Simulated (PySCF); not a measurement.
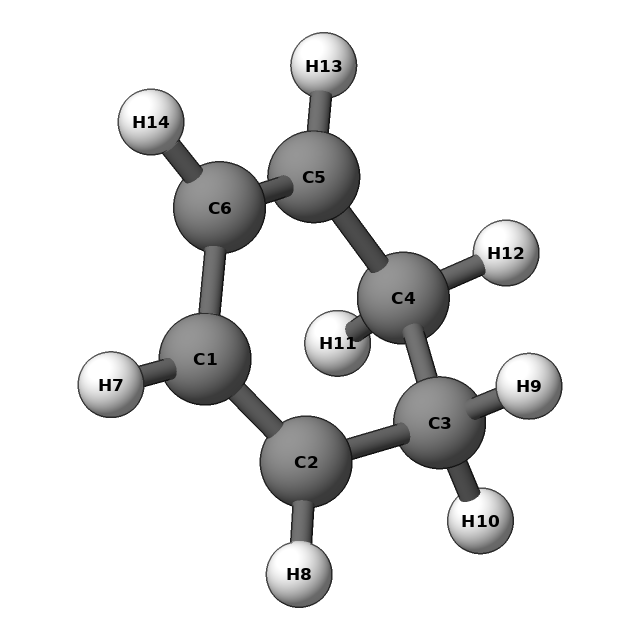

The computed structure is the end point of a GFN2-xTB optimisation. No frequency run is at hand to confirm it as a minimum. Method: GIAO PBE0/pcSseg-1 NMR shielding, non-relativistic, gas phase (PySCF 2.14.0). Principal shieldings σ11 ≤ σ22 ≤ σ33, span Ω = σ33 − σ11, skew κ = 3(σiso − σ22)/Ω.

Give the shielding tensors of the C atoms.

```csv
atom,σ11,σ22,σ33,σiso,Ω,κ
"C1, C6",−63.2,63.2,164.9,55.0,228.1,−0.11
"C2, C5",−51.8,51.9,159.7,53.3,211.5,0.02
"C3, C4",148.5,163.1,172.1,161.3,23.6,−0.24
```

Shieldings and span in ppm.

Time and hardware: the PBE0/pcSseg-1 NMR shielding run behind this (14 atoms in its input) took 12 s of wall time on one thread (processor not recorded).
